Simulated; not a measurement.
| atom | x (Å) | y (Å) | z (Å) |
| --- | --- | --- | --- |
| Si | 0.1477 | 0.0771 | -0.1802 |
| H | 0.1299 | 0.0388 | 1.3056 |
| N | 1.8057 | 0.2207 | -0.8041 |
| H | 2.2563 | -0.6840 | -0.9850 |
| H | 2.4485 | 0.7609 | -0.2119 |
| N | -0.7485 | 1.4119 | -0.8897 |
| H | -1.5778 | 1.6877 | -0.3556 |
| H | -0.1789 | 2.2270 | -1.1395 |
| H | -0.3492 | -1.2677 | -0.6599 |
| O | -2.4720 | 0.0273 | 1.0251 |
| H | -2.6393 | -0.8664 | 0.6650 |
| H | -1.6966 | -0.1335 | 1.6239 |

Not at a stationary point (largest force 0.9 eV/Å).

Theory: RKS revPBE-D4/cc-pVDZ.

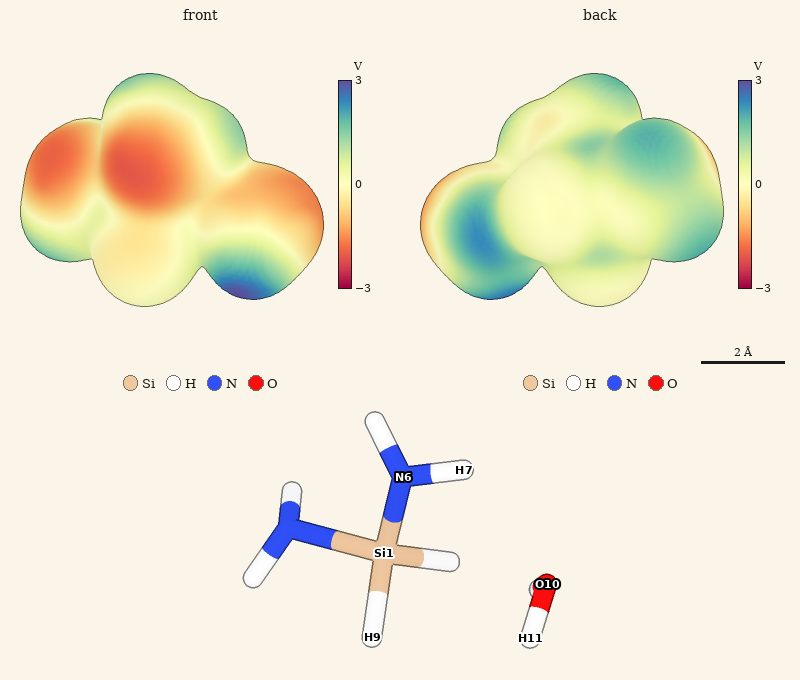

H$_{6}$N$_{2}$Si···H$_{2}$O. The electrostatic potential painted on the density surface at 0.004 e/bohr³, seen from the front and from behind; the colour scale runs from red (negative) to blue (positive). The bare structure is drawn below in the same view.

Which sites attract a positive test charge, and which a negative one?

Answer. A positive charge is drawn to the negative regions and a negative charge to the positive ones. The most negative region (about −2.0 V) lies over N6, the most positive (about +2.9 V) over H11. N6 is a likely acceptor of a hydrogen bond.

The revPBE-D4/cc-pVDZ relaxation behind this (12 atoms in its input) took 8.7 s of wall time on 2 threads of AMD EPYC 9R45 (Zen 5), with a peak memory of 0.16 GiB. Launch command: `dft run input.yaml --threads 2 --pin off --max-ram 3072MiB --backend cpu --events-out ev --progress --plain --runs-dir out`. The host was shared, and the program was a development build.
